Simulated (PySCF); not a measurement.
**NMR shielding calculation of CH6N2OSi2**

The run: NMR shielding calculation of CH6N2OSi2. Method and program: GIAO BHandHLYP/pcSseg-1 NMR shielding, non-relativistic, gas phase (PySCF 2.14.0).

The geometry comes from this level: PBE0-D3(BJ)/def2-SVP. Figures and captions count atoms from 1; the log counts them from 0 in places.

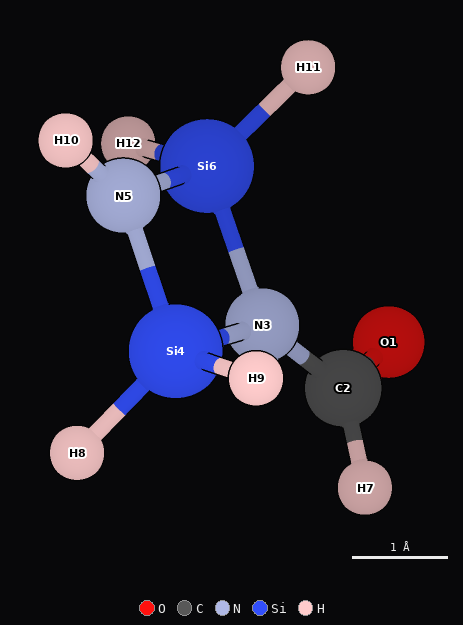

*The structure as given in the input (ball-and-stick view, seen at an oblique angle; atoms are numbered from 1 in the order of the input).*

**The input**
```
{"job": {"kind": "nmr", "xc": "BHandHLYP", "basis": "pcSseg-1", "pop": false}, "charge": 0, "multiplicity": 1}
O      2.590789     0.034676     1.111441
C      1.734760    -0.719423     0.711011
N      0.537450    -0.307062     0.212455
Si    -0.953542    -0.993731    -0.458119
N     -1.485711     0.655080    -0.606906
Si    -0.028984     1.375821     0.048213
H      1.870162    -1.828172     0.722101
H     -0.758532    -1.749410    -1.731492
H     -1.714382    -1.863336     0.487954
H     -2.348613     1.059612    -0.939577
H     -0.192696     2.105777     1.336472
H      0.768188     2.205690    -0.897760
```

The first line tells a small driver script what to run in PySCF; the rest is the geometry in Å.

Machine: 1 CPU thread, shared host.

Launch command:
```bash
OMP_NUM_THREADS=1 python <driver script> task.json out
```

**Log**
```
coarse grid: 11264 points
cycle   1  E = -805.1582600852  dE =  9.308e-01  |g| = 8.671e-01  |ddm| = 3.230e+00
cycle   2  E = -805.0089818013  dE =  1.493e-01  |g| = 1.272e+00  |ddm| = 1.464e+00
cycle   3  E = -805.3088721784  dE = -2.999e-01  |g| = 1.452e-01  |ddm| = 9.574e-01
cycle   4  E = -805.3123269524  dE = -3.455e-03  |g| = 7.047e-02  |ddm| = 1.336e-01
cycle   5  E = -805.3133388389  dE = -1.012e-03  |g| = 7.730e-03  |ddm| = 5.614e-02
cycle   6  E = -805.3133556465  dE = -1.681e-05  |g| = 2.830e-03  |ddm| = 1.068e-02
cycle   7  E = -805.3133583712  dE = -2.725e-06  |g| = 9.401e-04  |ddm| = 4.759e-03
final grid: 100488 points
cycle   8  E = -805.3424398113  dE = -5.888e-06  |g| = 2.745e-03  |ddm| = 6.853e-03
cycle   9  E = -805.3424387508  dE =  1.060e-06  |g| = 3.722e-03  |ddm| = 4.330e-03
cycle  10  E = -805.3424414118  dE = -2.661e-06  |g| = 3.809e-04  |ddm| = 2.483e-03
cycle  11  E = -805.3424414387  dE = -2.686e-08  |g| = 1.497e-04  |ddm| = 3.304e-04
cycle  12  E = -805.3424414436  dE = -4.919e-09  |g| = 5.020e-05  |ddm| = 1.695e-04
cycle  13  E = -805.3424414443  dE = -6.742e-10  |g| = 1.448e-05  |ddm| = 5.800e-05
```

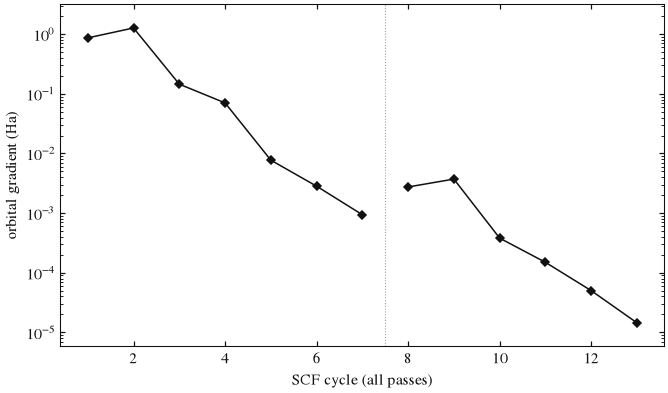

*Convergence of the self-consistent field: orbital gradient against the SCF cycle. The dotted line marks the change from a coarse to the final integration grid.*

The first 7 cycles use a coarse grid, the final grid takes over at cycle 8, and the field converges after 13 cycles in all.

```
converged SCF energy = -805.3424414443

GIAO shielding tensors (ppm)
atom      isotropic    diamagn.    paramagn.     s11        s22        s33       span
  0 O     -152.508     400.058    -552.566   -460.615   -294.278    297.368    757.983
  1 C       14.637     242.385    -227.748    -86.316     33.964     96.263    182.579
  2 N      145.471     336.231    -190.760     54.138    136.256    246.018    191.880
  3 Si     385.930     878.694    -492.764    364.901    370.800    422.089     57.188
  4 N      260.674     326.362     -65.688    221.837    263.222    296.962     75.126
  5 Si     379.046     879.000    -499.954    356.429    367.749    412.960     56.532
  6 H       23.472      26.653      -3.181     19.670     23.681     27.065      7.394
  7 H       26.087      29.033      -2.946     23.325     23.600     31.335      8.010
  8 H       26.085      29.029      -2.944     23.322     23.603     31.329      8.008
  9 H       31.439      31.370       0.070     23.690     25.933     44.694     21.004
 10 H       26.079      29.418      -3.339     23.119     23.826     31.292      8.173
 11 H       26.076      29.411      -3.335     23.117     23.821     31.291      8.175
```

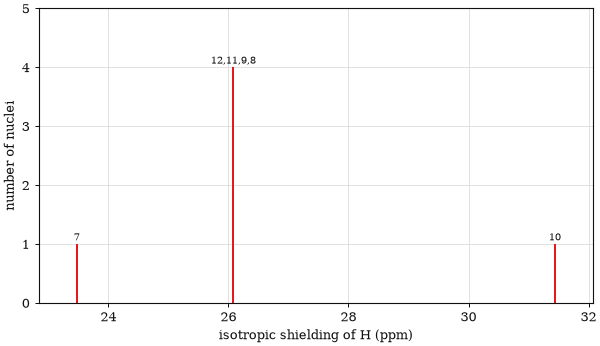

*Isotropic shieldings of the hydrogen nuclei in this fixed geometry, labelled by atom number; shielding grows to the right, so chemical shift grows to the left.*

The least shielded is H7 (23.5 ppm), the most shielded H10 (31.4 ppm).

**Results in brief**

```json
{"quantity": "outcome", "value": "converged"}
{"quantity": "total energy", "value": "−805.342441 hartree"}
{"quantity": "HOMO", "value": "−9.05 eV"}
{"quantity": "LUMO", "value": "0.33 eV"}
{"quantity": "dipole moment", "value": "4.30 D"}
{"quantity": "isotropic shielding, O", "value": "−152.5 ppm"}
{"quantity": "isotropic shielding, C", "value": "14.6 ppm"}
{"quantity": "isotropic shielding, N", "value": "145.5 to 260.7 ppm"}
{"quantity": "isotropic shielding, Si", "value": "379.0 to 385.9 ppm"}
{"quantity": "isotropic shielding, H", "value": "23.5 to 31.4 ppm"}
{"quantity": "wall time", "value": "13 s"}
{"quantity": "peak memory", "value": "0.84 GiB"}
```

Hardware used: one thread of Arm Neoverse V2. The machine was shared with other jobs.
